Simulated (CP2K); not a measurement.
**Si2H5Cl (SMILES [SiH3][SiH2]Cl): revPBE-D3(BJ)/TZV2P-MOLOPT-PBE-GTH (core potential)**

Aim: the energy change on altering one bond length of Si2H5Cl at revPBE-D3(BJ)/TZV2P-MOLOPT-PBE-GTH (core potential), from 2 runs. 

The results are computed with CP2K 2026.2.

### Step 1. The system as given

Si2H5Cl: 8 atoms, total charge 0, spin state singlet. SMILES: `[SiH3][SiH2]Cl`. The coordinates come from a PBE0-D4/def2-TZVP relaxation.

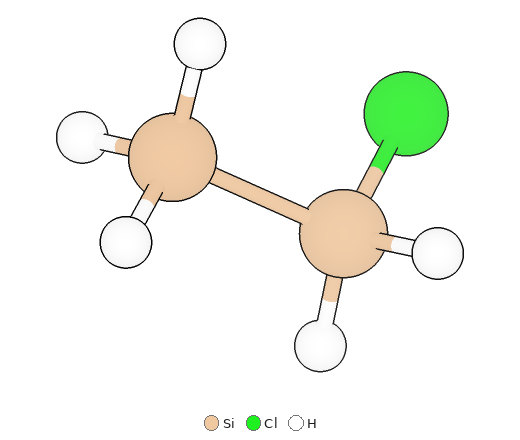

The structure, seen from a chosen angle (silicon light orange, chlorine green, hydrogen white).

### Step 2. The energy at revPBE-D3(BJ)/TZV2P-MOLOPT-PBE-GTH (core potential)

run.inp

```
&FORCE_EVAL
  METHOD QUICKSTEP
  &DFT
    BASIS_SET_FILE_NAME BASIS_MOLOPT_UZH
    POTENTIAL_FILE_NAME POTENTIAL_UZH
    &QS
      METHOD GPW
      EPS_DEFAULT 1.0E-10
    &END QS
    &MGRID
      CUTOFF 400
      REL_CUTOFF 50
      NGRIDS 4
    &END MGRID
    &POISSON
      PERIODIC NONE
      POISSON_SOLVER MULTIPOLE
    &END POISSON
    &SCF
      SCF_GUESS ATOMIC
      EPS_SCF 1.0E-06
      MAX_SCF 100
      ADDED_MOS 5
      &DIAGONALIZATION
        ALGORITHM STANDARD
      &END DIAGONALIZATION
      &MIXING
        METHOD BROYDEN_MIXING
        ALPHA 0.2
        NBUFFER 8
      &END MIXING
    &END SCF
    &XC
      &XC_FUNCTIONAL
        &PBE
          PARAMETRIZATION REVPBE
        &END PBE
      &END XC_FUNCTIONAL
      &VDW_POTENTIAL
        POTENTIAL_TYPE PAIR_POTENTIAL
        &PAIR_POTENTIAL
          TYPE DFTD3(BJ)
          PARAMETER_FILE_NAME dftd3.dat
          REFERENCE_FUNCTIONAL revPBE
          R_CUTOFF 15
        &END PAIR_POTENTIAL
      &END VDW_POTENTIAL
    &END XC
    &PRINT
      &MOMENTS
        PERIODIC F
        REFERENCE COM
        MAX_MOMENT 1
      &END MOMENTS
      &MO ON
        ENERGIES T
        OCCUPATION_NUMBERS T
        NDIGITS 6
        &EACH
          QS_SCF 0
        &END EACH
        ADD_LAST NUMERIC
      &END MO
      &HIRSHFELD OFF
      &END HIRSHFELD
    &END PRINT
  &END DFT
  &SUBSYS
    &CELL
      ABC 11.5 10.8 10
      PERIODIC NONE
    &END CELL
    &COORD
      Si    -0.706500     0.881800    -0.390300
      Si     0.573400    -0.938800     0.325900
      Cl     2.431600    -0.252900     0.908000
      H     -2.053000     0.410100    -0.813000
      H     -0.034300     1.540700    -1.540000
      H     -0.854500     1.855700     0.722100
      H     -0.041800    -1.622800     1.491400
      H      0.777200    -1.930900    -0.759900
    &END COORD
    &TOPOLOGY
      &CENTER_COORDINATES
      &END CENTER_COORDINATES
    &END TOPOLOGY
    &KIND Si
      BASIS_SET TZV2P-MOLOPT-PBE-GTH-q4
      POTENTIAL GTH-PBE-q4
    &END KIND
    &KIND Cl
      BASIS_SET TZV2P-MOLOPT-PBE-GTH-q7
      POTENTIAL GTH-PBE-q7
    &END KIND
    &KIND H
      BASIS_SET TZV2P-MOLOPT-PBE-GTH-q1
      POTENTIAL GTH-PBE-q1
    &END KIND
  &END SUBSYS
&END FORCE_EVAL

&GLOBAL
  PROJECT_NAME run
  RUN_TYPE ENERGY
  PRINT_LEVEL MEDIUM
&END GLOBAL
```

Launch:

```
$ OMP_NUM_THREADS=1 cp2k.psmp run.inp > run.out
```

Standard output:

```text
CP2K| version string:                                       CP2K version 2026.2
[...]
 GLOBAL| Method name                                                        CP2K
[...]
 GLOBAL| Run type                                                         ENERGY
[...]
 DFT| Spin restricted Kohn-Sham (RKS) calculation                            RKS
 DFT| Multiplicity                                                             1
[...]
 DFT| Charge                                                                   0
[...]
 FUNCTIONAL| PBE:
[...]
 QS| Method:                                                                 GPW
[...]
 QS| Density cutoff [a.u.]:                                                200.0
[...]
 QS| Relative density cutoff [a.u.]:                                        25.0
[...]
                             - Atoms:                                          8
[...]
                             - Spherical basis functions:                    157
[...]
 Number of electrons:                                                         20
[...]
     1 NoMix/Diag. 0.20E+00    2.8     0.63154534       -25.4522553410 -2.55E+01
[...]
    24 Broy./Diag. 0.20E+00    4.1     0.00000057       -25.8728383839  1.55E-06
  *** SCF run converged in    24 steps ***
[...]
  Overlap energy of the core charge distribution:               0.00000004599021
  Self energy of the core charge distribution:                -61.24998680927291
  Core Hamiltonian energy:                                     14.54843310484107
  Hartree energy:                                              27.95584560417943
  Exchange-correlation energy:                                 -7.11128838663927
  Dispersion energy:                                           -0.01584194301791
  Total energy:                                               -25.87283838391938
[...]
                     Mulliken Population Analysis
 #  Atom  Element  Kind  Atomic population                           Net charge
       1     Si       1          3.724365                              0.275635
       2     Si       1          3.555554                              0.444446
       3     Cl       2          7.299915                             -0.299915
       4     H        3          1.086423                             -0.086423
       5     H        3          1.081010                             -0.081010
       6     H        3          1.081558                             -0.081558
       7     H        3          1.085653                             -0.085653
       8     H        3          1.085522                             -0.085522
 # Total charge                             20.000000                 -0.000000
[...]
  Dipole moment [Debye]
    X= -0.1200561E+01 Y= -0.1939694E+00 Z= -0.4157217E+00  Total=      1.2852220
 ENERGY| Total FORCE_EVAL ( QS ) energy [hartree]            -25.872838383919380
[...]
```

It took 95 s on 1 thread of Intel Xeon at 2.70GHz, shared host; peak memory 1.8 GiB.

### Step 3. The distorted shape, same level

qs.inp

```
&global
 project qs
 run_type ENERGY
 print_level MEDIUM
&end global

&force_eval
 method QS
 &dft
  basis_set_file_name BASIS_MOLOPT_UZH
  potential_file_name POTENTIAL_UZH
  charge 0
  multiplicity 1
  &qs
   method GPW
   eps_default 1.0E-10
  &end qs
  ! plane-wave cutoff in Ry
  &mgrid
   cutoff 400
   rel_cutoff 50
   ngrids 4
  &end mgrid
  ! cluster boundary conditions
  &poisson
   periodic NONE
   poisson_solver MULTIPOLE
  &end poisson
  ! SCF settings
  &scf
   scf_guess ATOMIC
   eps_scf 1.0E-06
   max_scf 80
   added_mos 3
   &diagonalization
    algorithm STANDARD
   &end diagonalization
   &mixing
    method BROYDEN_MIXING
    alpha 0.3
    nbuffer 8
   &end mixing
  &end scf
  &xc
   &xc_functional
    &pbe
     parametrization REVPBE
    &end pbe
   &end xc_functional
   &vdw_potential
    potential_type PAIR_POTENTIAL
    &pair_potential
     type DFTD3(BJ)
     parameter_file_name dftd3.dat
     reference_functional revPBE
     r_cutoff 15
    &end pair_potential
   &end vdw_potential
  &end xc
  ! extra output
  &print
   &moments
    periodic F
    reference COM
    max_moment 1
   &end moments
   &mo ON
    energies T
    occupation_numbers T
    ndigits 6
    &each
     qs_scf 0
    &end each
    add_last NUMERIC
   &end mo
   &hirshfeld OFF
   &end hirshfeld
  &end print
 &end dft
 ! atoms, cell and kinds
 &subsys
  &cell
   abc [angstrom] 11.5 10.8 10.2
   periodic NONE
  &end cell
  &coord
   Si    -0.614201     0.984421    -0.565162
   Si     0.665699    -0.836179     0.151038
   Cl     2.523899    -0.150279     0.733138
   H     -1.960701     0.512721    -0.987862
   H      0.057999     1.643321    -1.714862
   H     -0.762201     1.958321     0.547238
   H     -0.041800    -1.622800     1.491400
   H      0.869499    -1.828279    -0.934762
  &end coord
  &topology
   &center_coordinates
   &end center_coordinates
  &end topology
  &kind Si
   basis_set TZV2P-MOLOPT-PBE-GTH-q4
   potential GTH-PBE-q4
  &end kind
  &kind Cl
   basis_set TZV2P-MOLOPT-PBE-GTH-q7
   potential GTH-PBE-q7
  &end kind
  &kind H
   basis_set TZV2P-MOLOPT-PBE-GTH-q1
   potential GTH-PBE-q1
  &end kind
 &end subsys
&end force_eval
```

Launch:

```
$ OMP_NUM_THREADS=1 cp2k.psmp -i qs.inp -o qs.out
```

Standard output, shortened:

```text
CP2K| version string:                                       CP2K version 2026.2
[...]
 GLOBAL| Method name                                                        CP2K
[...]
 GLOBAL| Run type                                                         ENERGY
[...]
 DFT| Spin restricted Kohn-Sham (RKS) calculation                            RKS
 DFT| Multiplicity                                                             1
[...]
 DFT| Charge                                                                   0
[...]
 FUNCTIONAL| PBE:
[...]
 QS| Method:                                                                 GPW
[...]
 QS| Density cutoff [a.u.]:                                                200.0
[...]
 QS| Relative density cutoff [a.u.]:                                        25.0
[...]
                             - Atoms:                                          8
[...]
                             - Spherical basis functions:                    157
[...]
 Number of electrons:                                                         20
[...]
     1 NoMix/Diag. 0.30E+00    2.8     0.63103753       -25.4382952423 -2.54E+01
[...]
    21 Broy./Diag. 0.30E+00    4.4     0.00000077       -25.8620755659  1.68E-06
  *** SCF run converged in    21 steps ***
[...]
  Overlap energy of the core charge distribution:               0.00000003672031
  Self energy of the core charge distribution:                -61.24998680927291
  Core Hamiltonian energy:                                     14.44038795805978
  Hartree energy:                                              28.03211471028724
  Exchange-correlation energy:                                 -7.06867234682006
  Dispersion energy:                                           -0.01591911484910
  Total energy:                                               -25.86207556587475
[...]
                     Mulliken Population Analysis
 #  Atom  Element  Kind  Atomic population                           Net charge
       1     Si       1          3.715142                              0.284858
       2     Si       1          3.552235                              0.447765
       3     Cl       2          7.289542                             -0.289542
[...]
  Dipole moment [Debye]
    X= -0.1070970E+01 Y=  0.3280666E-02 Z= -0.6477131E+00  Total=      1.2516067
 ENERGY| Total FORCE_EVAL ( QS ) energy [hartree]            -25.862075565874747
[...]
```

Wall time 96 s (1 thread of Intel Xeon at 2.70GHz, shared host); peak memory 1.8 GiB.

### Step 4. Summary of results

Level: revPBE-D3(BJ)/TZV2P-MOLOPT-PBE-GTH (core potential).

```
                                                          quantity          value
                                         first shape: total energy   -25.87284 Eh
                                        first shape: dipole moment         1.29 D
                                          first shape: HOMO energy       -6.99 eV
                                          first shape: LUMO energy       -1.35 eV
                                        first shape: HOMO–LUMO gap        5.64 eV
                                    first shape: dispersion energy  -41.59 kJ/mol
                                     distorted shape: total energy   -25.86208 Eh
                                    distorted shape: dipole moment         1.25 D
                                      distorted shape: HOMO energy       -7.01 eV
                                      distorted shape: LUMO energy       -1.38 eV
                                    distorted shape: HOMO–LUMO gap        5.63 eV
                                distorted shape: dispersion energy  -41.80 kJ/mol
energy change with the Si2–H7 bond stretched from 1.485 to 1.708 Å       0.293 eV
```

What this shows: With the Si2–H7 bond stretched from 1.485 to 1.708 Å the energy rises by 0.29 eV (28.3 kJ/mol). The first shape isn't relaxed at this level, so the change isn't measured from a minimum.
